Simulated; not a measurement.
# MgSi8: one candidate of a structure search, part 3 of 3

Where does this trial cell of MgSi8 go when cell and atoms are let free?

DFT PBE, scalar-relativistic, plane waves, PAW. Earlier steps stand in the parts before.

## Step 4: Relaxation on the finer mesh

The end of the coarse run is made exact in the group found at a tolerance of 0.06 Å and reduced to its primitive cell.

Input file input.yaml:

```yaml
crystal:
  lattice:
    - [6.9151326094, 0.0, 0.0]
    - [0.0, 6.9151326094, 0.0]
    - [0.0, 0.0, 5.2656440969]
  atoms:
    - { symbol: Mg, position: [0.0, 0.0, 0.0] }
    - { symbol: Si, position: [0.5, 0.0, 0.7905743094] }
    - { symbol: Si, position: [0.0, 0.5, 0.7905743094] }
    - { symbol: Si, position: [0.244027631, 0.0, 0.5] }
    - { symbol: Si, position: [0.755972369, 0.0, 0.5] }
    - { symbol: Si, position: [0.0, 0.244027631, 0.5] }
    - { symbol: Si, position: [0.0, 0.755972369, 0.5] }
    - { symbol: Si, position: [0.5, 0.0, 0.2094256906] }
    - { symbol: Si, position: [0.0, 0.5, 0.2094256906] }
basis:
  ecutwfc: 420
kpoints:
  mp_grid: { grid: [6, 6, 8] }
hamiltonian:
  xc: pbe
scf:
  occupations: { method: gaussian, width: 0.1 }
output:
  forces: true
  stress: true
  eigenvalues: true
  write_density: true
  write_potential: true
  elf: true
  volumetric_format: npy
relax:
  adjacent_minimum: "off"
  f_tol: 0.01
  max_steps: 80
  cell: { stress_tol: 0.05 }
```

The run is started by

```console
$ dft run input.yaml --threads 1 --pin off --max-ram 2560MiB --backend cpu --events-out ev --progress --plain --runs-dir out
```

Standard output:

```text
Warning: RAYON_NUM_THREADS=1 ignored (pool sized by the plan → 1); use --threads N
Engine: dft, x86_64-unknown-linux-gnu
Pseudopotentials: kind: paw
Pseudopotential: Mg, paw, valence charge 10, recommended cutoff 420 eV (normal), Mg.paw
Pseudopotential: Si, paw, valence charge 4, recommended cutoff 420 eV (normal), Si.paw
Functional definition: PBE
  parameter kappa = 0.804
  parameter beta = 0.06672455060314922
  exchange = pbe_x(kappa = kappa, mu = beta*pi^2/3)
  correlation = pbe_c(beta = beta)
Crystal: 9 atoms, lattice volume = 251.798 Å³
Basis set: ecut = 420 eV, 4941 PW (Γ), exchange–correlation on 96×96×72 points (8 copies of the dense FFT grid, shifted against one another)
Bands: 30, of which v1, the nominal top of the filled ones, is band 21 counted from 1 (20 counted from 0)
Symmetry: 16 space group operations
Space group: P4/mmm (ITA 123), of the structure as read, at distance tolerance 6.3e-5 Å
k-points: 50 of 288
Non-local potential: Mg, projectors of the file, l = 0: 3, l = 1: 2, l = 2: 1
Non-local potential: Si, projectors of the file, l = 0: 2, l = 1: 2, l = 2: 2
PAW form: soft (Blöchl's): semilocal exchange-correlation on the pseudo side does not see the compensation charge
PAW one-centre angular grid: Mg, 110 points (default); XC on 64 Gauss nodes
PAW one-centre angular grid: Si, 110 points (default); XC on 64 Gauss nodes
Initial density: superposition of atomic densities (neutral atoms: chi_scale 0, normalization atom), corrected by the library's trained network
Initial wavefunctions: pseudopotential atomic-orbital guess
Functional: x = pbe(κ = 0.804, μ = 0.2195149727645171), c = pbe(β = 0.06672455060314922)
SCF iter   1: F=—  HF=-7005.726888 eV  |F-HF|=—  |Δ(HF+E_count)|=         —  Δρ=2.92e-3  dr2=4.25e-2  ethr=1.77e-3  ⟨swp⟩=9.0  Hψ=8858  notcnv=0  defer=1
preconditioner: auto → LDOS  [metal: Δε(μ)=0.020 eV  Ē_g=7.113 eV  σ=0.100 eV  W_gap=0.11  n_scr=30 (ndim 8)  ℏωp=13.6 eV  f_vac=0.129  D(μ)=2.11/eV (n_scr^D=6)  β→1.0]
SCF iter   2: F=—  HF=-7005.724404 eV  |F-HF|=—  |Δ(HF+E_count)|=   2.48e-3  Δρ=1.27e-3  dr2=1.76e-2  ethr=1.01e-4  ⟨swp⟩=2.6  Hψ=3044  notcnv=0  defer=51
SCF iter   3: F=—  HF=-7005.720966 eV  |F-HF|=—  |Δ(HF+E_count)|=   3.44e-3  Δρ=3.72e-4  dr2=1.19e-3  ethr=4.19e-5  ⟨swp⟩=2.0  Hψ=1968  notcnv=0  defer=51
SCF iter   4: F=—  HF=-7005.720749 eV  |F-HF|=—  |Δ(HF+E_count)|=   2.17e-4  Δρ=1.01e-4  dr2=5.45e-5  ethr=2.84e-6  ⟨swp⟩=2.0  Hψ=2047  notcnv=0  defer=51
SCF iter   5: F=—  HF=-7005.720794 eV  |F-HF|=—  |Δ(HF+E_count)|=   4.51e-5  Δρ=3.79e-5  dr2=9.62e-6  ethr=1.30e-7  ⟨swp⟩=2.1  Hψ=2413  notcnv=0  defer=44
SCF iter   6: F=—  HF=-7005.720793 eV  |F-HF|=—  |Δ(HF+E_count)|=   1.49e-6  Δρ=1.14e-5  dr2=7.62e-7  ethr=2.29e-8  ⟨swp⟩=2.0  Hψ=2053  notcnv=0  defer=43
SCF iter   7: F=-7005.720793 eV  HF=-7005.720793 eV  |F-HF|=3.25e-9  |Δ(HF+E_count)|=   1.11e-7  Δρ=2.66e-6  dr2=2.37e-8  ethr=2.38e-10  ⟨swp⟩=18.0  Hψ=12700  notcnv=0
SCF 1 converged in 7 iterations: F = -7005.720793 eV  dr2 = 2.37e-8
relax step   1: F+E_penalty+E_count = -7005.72079278 eV  Δ(F+E_penalty+E_count) = +0.000e0 eV  max|allowed force component| = 7.183e-2 eV/Å  Δτ_max = 0.0000 Å  P = +0.386 GPa  Ω = 251.798 Å³  (7 SCF iters, dr2 threshold 1.00e-7 eV, accepted)
Crystal: 9 atoms, lattice volume = 252.428 Å³
Basis set: ecut = 420 eV, 4965 PW (Γ), exchange–correlation on 96×96×72 points (8 copies of the dense FFT grid, shifted against one another)
Initial density: handed on by an earlier stage of this run
Initial wavefunctions: those handed on with the density
iter 1 solved again at ethr=1.77e-6 eV; its pass at ethr=3.10e-3 eV (dr2=7.43e-4 eV) is discarded
SCF iter   1: F=—  HF=-7005.727660 eV  |F-HF|=—  |Δ(HF+E_count)|=         —  Δρ=5.78e-4  dr2=9.34e-4  ethr=1.77e-6  ⟨swp⟩=3.1  Hψ=8679  notcnv=0
preconditioner: auto → LDOS  [metal: Δε(μ)=0.038 eV  Ē_g=7.100 eV  σ=0.100 eV  W_gap=0.21  n_scr=30 (ndim 8)  ℏωp=13.6 eV  f_vac=0.122  D(μ)=2.12/eV (n_scr^D=6)  β→1.0]
SCF iter   2: F=—  HF=-7005.727425 eV  |F-HF|=—  |Δ(HF+E_count)|=   2.35e-4  Δρ=1.33e-4  dr2=7.82e-5  ethr=1.77e-6  ⟨swp⟩=2.0  Hψ=2349  notcnv=0
SCF iter   3: F=—  HF=-7005.727390 eV  |F-HF|=—  |Δ(HF+E_count)|=   3.50e-5  Δρ=3.53e-5  dr2=1.05e-5  ethr=1.86e-7  ⟨swp⟩=2.0  Hψ=2287  notcnv=0
SCF iter   4: F=-7005.727388 eV  HF=-7005.727388 eV  |F-HF|=3.20e-7  |Δ(HF+E_count)|=   1.77e-6  Δρ=8.15e-6  dr2=5.32e-7  ethr=2.14e-9  ⟨swp⟩=11.5  Hψ=12909  notcnv=0
SCF 2 converged in 4 iterations: F = -7005.727388 eV  dr2 = 5.32e-7
relax step   2: F+E_penalty+E_count = -7005.72738794 eV  Δ(F+E_penalty+E_count) = -6.595e-3 eV  max|allowed force component| = 3.988e-2 eV/Å  Δτ_max = 0.0043 Å  P = +0.088 GPa  Ω = 252.428 Å³  energy of the carried Pulay correction = -5.296e-5 eV  (4 SCF iters, dr2 threshold 9.00e-7 eV, accepted)
Crystal: 9 atoms, lattice volume = 252.680 Å³
Basis set: ecut = 420 eV, 4973 PW (Γ), exchange–correlation on 96×96×72 points (8 copies of the dense FFT grid, shifted against one another)
iter 1 solved again at ethr=2.59e-7 eV; its pass at ethr=3.10e-3 eV (dr2=1.09e-4 eV) is discarded
SCF iter   1: F=—  HF=-7005.727797 eV  |F-HF|=—  |Δ(HF+E_count)|=         —  Δρ=1.61e-4  dr2=1.28e-4  ethr=2.59e-7  ⟨swp⟩=2.2  Hψ=7990  notcnv=0
preconditioner: auto → LDOS  [metal: Δε(μ)=0.041 eV  Ē_g=7.095 eV  σ=0.100 eV  W_gap=0.23  n_scr=30 (ndim 8)  ℏωp=13.6 eV  f_vac=0.122  D(μ)=2.13/eV (n_scr^D=6)  β→1.0]
SCF iter   2: F=—  HF=-7005.727783 eV  |F-HF|=—  |Δ(HF+E_count)|=   1.42e-5  Δρ=1.11e-4  dr2=8.97e-5  ethr=2.59e-7  ⟨swp⟩=2.0  Hψ=2355  notcnv=0
SCF iter   3: F=—  HF=-7005.727738 eV  |F-HF|=—  |Δ(HF+E_count)|=   4.48e-5  Δρ=1.85e-5  dr2=2.67e-6  ethr=2.14e-7  ⟨swp⟩=2.0  Hψ=2137  notcnv=0
SCF iter   4: F=-7005.727737 eV  HF=-7005.727737 eV  |F-HF|=1.63e-8  |Δ(HF+E_count)|=   5.45e-7  Δρ=3.85e-6  dr2=6.58e-8  ethr=2.73e-10  ⟨swp⟩=9.9  Hψ=11906  notcnv=0
SCF 3 converged in 4 iterations: F = -7005.727737 eV  dr2 = 6.58e-8
relax step   3: F+E_penalty+E_count = -7005.72773728 eV  Δ(F+E_penalty+E_count) = -3.493e-4 eV  max|allowed force component| = 4.272e-3 eV/Å  Δτ_max = 0.0013 Å  P = +0.001 GPa  Ω = 252.680 Å³  energy of the carried Pulay correction = -7.416e-5 eV  (4 SCF iters, dr2 threshold 1.15e-7 eV, accepted)
Initial wavefunctions: pseudopotential atomic-orbital guess (no wavefunctions were taken with the density)
iter 1 solved again at ethr=5.11e-7 eV; its pass at ethr=3.10e-3 eV (dr2=2.15e-4 eV) is discarded
SCF iter   1: F=—  HF=-7005.727779 eV  |F-HF|=—  |Δ(HF+E_count)|=         —  Δρ=1.00e-5  dr2=7.29e-8  ethr=5.11e-7  ⟨swp⟩=3.8  Hψ=12909  notcnv=0
eigensolver tolerance schedule: the retry pair's looser diagonalisation over-reported the residual by 2943.40 of it (diagonalisation noise at 0.94 of the residual, at the tolerance the schedule requests for it); recorded, not acted on — ethr = c·dr2/N_el stays at c = 1.0e-1
preconditioner: auto → LDOS  [metal: Δε(μ)=0.040 eV  Ē_g=7.096 eV  σ=0.100 eV  W_gap=0.22  n_scr=30 (ndim 8)  ℏωp=13.6 eV  f_vac=0.122  D(μ)=2.13/eV (n_scr^D=6)  β→1.0]
SCF iter   2: F=—  HF=-7005.727831 eV  |F-HF|=—  |Δ(HF+E_count)|=   5.24e-5  Δρ=3.26e-6  dr2=4.69e-8  ethr=1.74e-10  ⟨swp⟩=3.1  Hψ=3393  notcnv=0
SCF iter   3: F=—  HF=-7005.727831 eV  |F-HF|=—  |Δ(HF+E_count)|=   6.15e-8  Δρ=1.24e-6  dr2=5.14e-9  ethr=1.12e-10  ⟨swp⟩=2.0  Hψ=2142  notcnv=0
SCF iter   4: F=—  HF=-7005.727831 eV  |F-HF|=—  |Δ(HF+E_count)|=   4.90e-8  Δρ=2.33e-7  dr2=1.21e-10  ethr=1.22e-11  ⟨swp⟩=2.0  Hψ=2103  notcnv=0
SCF iter   5: F=-7005.727831 eV  HF=-7005.727831 eV  |F-HF|=2.64e-11  |Δ(HF+E_count)|=   1.14e-9  Δρ=7.97e-8  dr2=1.59e-11  ethr=1.00e-12  ⟨swp⟩=11.1  Hψ=8893  notcnv=0
SCF 4 converged in 5 iterations: F = -7005.727831 eV  dr2 = 1.59e-11
relax step   4: F+E_penalty+E_count = -7005.72783147 eV  Δ(F+E_penalty+E_count) = -9.419e-5 eV  max|allowed force component| = 4.233e-3 eV/Å  Δτ_max = 0.0000 Å  P = +0.001 GPa  Ω = 252.680 Å³  stress off target by 1.84e-3 GPa  SCF on the basis re-selected at this cell (its energy is not comparable with the rows above)  (5 SCF iters)
basis re-selected at this cell: Δ(F+E_penalty+E_count) = -9.419e-5 eV, ΔP = +0.001 GPa vs the last step (what re-selecting the basis moved, of the pressure what is left beyond the Pulay correction that the steps carried, after the strain that the cell walked since its last selection, with what the two solves' SCF thresholds leave and, on support functions, any second-order correction that the steps lacked; it is no measure of the basis error at this ecutwfc). This SCF's stress stands 1.84e-3 GPa from its target on what of the cell is left free (relax.cell.stress_tol is 5.00e-2 GPa) and its largest allowed force component is 4.23e-3 eV/Å (relax.f_tol is 1.00e-2 eV/Å): within both
SCF converged after 5 iterations
Free energy (F): -7005.727831 eV
Harris-Foulkes:  -7005.727831 eV  (|F-HF|=2.64e-11)
Internal energy: -7005.717206 eV  (E = F + TS)
E sigma→0 (E₀):  -7005.722519 eV
Entropy (-TS):   -0.010626 eV (-1.181 meV/atom)
Fermi energy:    3.226345 eV
--- Per-component energies (eV) ---
  E_band       = -442.945672
  E_kinetic    = 391.543385
  E_local      = -2827.865315  (includes V_loc(G=0)·N_el)
  E_nonlocal   = 303.883398
  E_hartree    = 1071.789884
  E_xc         = -465.846366
  E_vxc        = -404.905200  (∫ρ·V_xc dr)
  E_paw        = -4394.652313  (= ΣΔE_a)
  E_vpaw       = -49.181768  (= ΣTr[D̂ρ^β])
  E_aug_tail   = 0.000048  (compensation charges beyond the density's cutoff)
  E_ewald      = -1084.569926
  E_smearing   = -0.010626  (= −TS)
  E_closure    = 0.000000  (closes the sum)
  Σ components = -7005.727831   (vs F -7005.727831, Δ=0.00e0)
--- Forces (eV/Å), atoms counted from 1 ---
  atom   1  Mg     0.00000000     0.00000000     0.00000000
  atom   2  Si     0.00000000     0.00000000     0.00423283
  atom   3  Si     0.00000000     0.00000000     0.00423283
  atom   4  Si    -0.00392772     0.00000000     0.00000000
  atom   5  Si     0.00392772    -0.00000000     0.00000000
  atom   6  Si    -0.00000000    -0.00392772     0.00000000
  atom   7  Si     0.00000000     0.00392772     0.00000000
  atom   8  Si     0.00000000     0.00000000    -0.00423283
  atom   9  Si     0.00000000     0.00000000    -0.00423283
  max |Σ_I F_I| component: 3.47e-18 eV/Å
--- Stress (GPa, compression-positive) ---
        0.001838       0.000000       0.000000
        0.000000       0.001838       0.000000
        0.000000       0.000000       0.000717
  P = ⅓ Tr σ = 0.0015 GPa (0.015 kbar)
--- Band table (eV; the first three rows and the last of 50) ---
  k-point 0: bands = ["-73.4765", "-40.2446", "-40.2446", "-40.2167", "-8.3840", "-6.9833", "-5.0523", "-4.6989", "-4.6989", "-2.7301", "-2.1847", "-1.9789", "-1.9578", "0.6247", "0.9588", "0.9588", "0.9877", "0.9877", "2.1615", "2.1692", "2.1692", "3.1854", "4.3969", "4.3969", "5.0914", "5.5451", "5.5451", "5.7351", "6.6844", "6.6844"]
  k-point 1: bands = ["-73.4765", "-40.2446", "-40.2446", "-40.2167", "-8.3369", "-6.9087", "-5.1034", "-4.6744", "-4.6744", "-3.2834", "-3.1704", "-1.2675", "-0.8583", "0.6213", "0.6213", "0.6397", "1.0473", "1.0473", "1.6853", "2.3952", "2.3952", "3.9057", "4.6970", "4.6970", "4.9618", "4.9618", "5.1315", "5.7897", "6.9352", "7.3798"]
  k-point 2: bands = ["-73.4765", "-40.2446", "-40.2446", "-40.2167", "-8.2101", "-6.6885", "-5.2981", "-4.6125", "-4.6125", "-4.1248", "-3.7874", "-0.4529", "0.0809", "0.0809", "0.4195", "0.6769", "1.2157", "1.2157", "1.4114", "2.6461", "2.6461", "4.1802", "4.1802", "5.0871", "5.2262", "5.5438", "5.5438", "5.9388", "6.8775", "7.0613"]
  k-point 49: bands = ["-73.4765", "-40.2446", "-40.2446", "-40.2167", "-7.1959", "-6.7056", "-6.7056", "-5.5021", "-5.5021", "-2.1622", "-2.1569", "-1.1733", "-1.1733", "-0.1925", "-0.1192", "0.7152", "1.6749", "1.6749", "1.8760", "3.1893", "3.3099", "3.8706", "4.6807", "4.6807", "5.1399", "5.3373", "5.3373", "5.8695", "5.8695", "6.1127"]
--- Relaxed structure (3 steps of the walk, 3 accepted, 1 SCFs on fresh bases) ---
  F+E_penalty+E_count = -7005.72783147 eV   max|allowed force component| = 4.233e-3 eV/Å   (the final SCF, on the basis selected at the relaxed cell)
  cell:  # Å, volume = 252.6799 Å³
    - [6.896393561995269, 0.0, 0.0]
    - [2.109065929116521e-34, 6.896393561995269, 0.0]
    - [0.0, 0.0, 5.312837686464424]
  atoms:
    - { symbol: Mg, position: [3.484153229113482e-21, 1.742076614556745e-21, 0.0] }
    - { symbol: Si, position: [0.5, 1.742076614556745e-21, 0.7916423043018012] }
    - { symbol: Si, position: [3.484153229113517e-21, 0.5, 0.7916423043018012] }
    - { symbol: Si, position: [0.24434621151497005, 1.742076614556745e-21, 0.49999999999999994] }
    - { symbol: Si, position: [0.75565378848503, 1.7420766145567517e-21, 0.49999999999999994] }
    - { symbol: Si, position: [3.484153229113524e-21, 0.24434621151497005, 0.49999999999999994] }
    - { symbol: Si, position: [3.484153229113524e-21, 0.75565378848503, 0.49999999999999994] }
    - { symbol: Si, position: [0.5, 1.742076614556745e-21, 0.20835769569819865] }
    - { symbol: Si, position: [3.484153229113524e-21, 0.5, 0.20835769569819865] }
```

Wall time 48 s (1 thread of Intel Xeon 6975P-C (Granite Rapids), shared host); peak memory 0.68 GiB.

The steps of the relaxation:

```csv
step,E - E(step 1) (eV/cell),largest force component (eV/Å),pressure (GPa),volume (Å³)
1,0.0000,0.0718,0.39,251.80
2,-0.0066,0.0399,0.09,252.43
3,-0.0069,0.0043,0.00,252.68
4,-0.0070,0.0042,0.00,252.68
```

Step 1 is the start. Step 4 repeats the geometry before it on a plane-wave basis chosen anew for that cell, so its energy need not be comparable with the rows above.

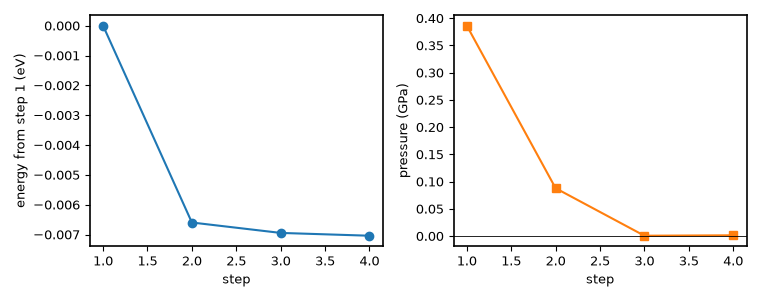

Energy and pressure along the relaxation.

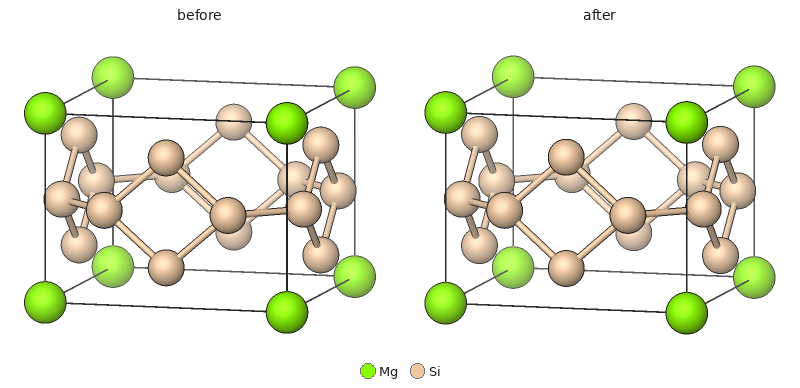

The structure before (left) and after (right) the relaxation, drawn at the same scale. The change is too small to see at this scale.

|  | before | after | change |
| --- | --- | --- | --- |
| a (Å) | 6.915 | 6.896 | -0.3 % |
| b (Å) | 6.915 | 6.896 | -0.3 % |
| c (Å) | 5.266 | 5.313 | +0.9 % |
| volume (Å³/atom) | 27.98 | 28.08 | +0.4 % |
| shortest distance (Å) | 2.206 | 2.214 | +0.4 % |
| space group (0.01 Å) | P4/mmm | P4/mmm | same |

Forces and stress were held to the start's 16 operations: a distortion of lower symmetry was not tested.

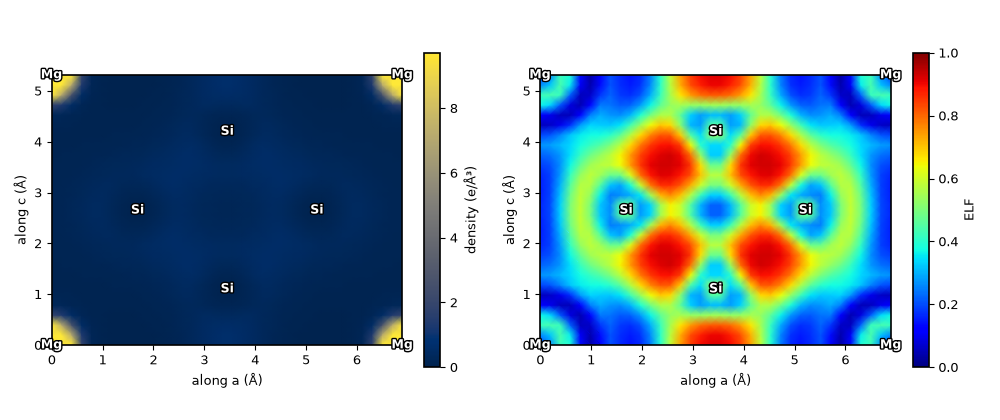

Density (left) and ELF (right) in a lattice plane of the grid's cell (edges 6.90 and 5.31 Å, at 0.000 of the third edge), which holds Mg and Si. Only atoms in the plane are labelled; the density scale stops at 9.71 e/Å³. Both are smooth fields of the valence electrons: close to the nuclei they are not physical.

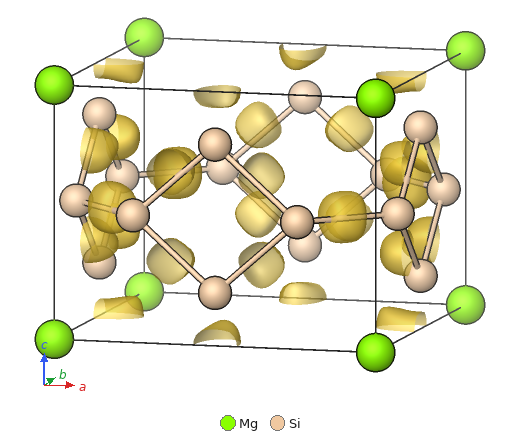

Surface of ELF = 0.85, drawn in one cell.

Maxima of ELF outside the ion cores: 0.93 on the Si–Si line, 1.2 Å from Si.

## Step 5: Results

This closing draws on all 3 parts. Changes of volume or cell count from the first structure of part 1.

| quantity | value |
| --- | --- |
| symmetry at the end (tolerance 0.05 Å) | space group P4/mmm (No. 123) |
| conventional cell | a = 6.896 Å, b = 6.896 Å, c = 5.313 Å, α = 90.00°, β = 90.00°, γ = 90.00° |
| volume | 28.08 Å³/atom |
| energy over the elements | +0.51 eV/atom |
| gap on the mesh | none (metal) |

What this shows: The space group P4/mmm (No. 123) is kept, and the volume per atom grows by 32.8 % from the first guess. The formation energy is positive, so the separate elements lie lower. No finished test with a distortion of lower symmetry is shown, so the end may be a saddle point.
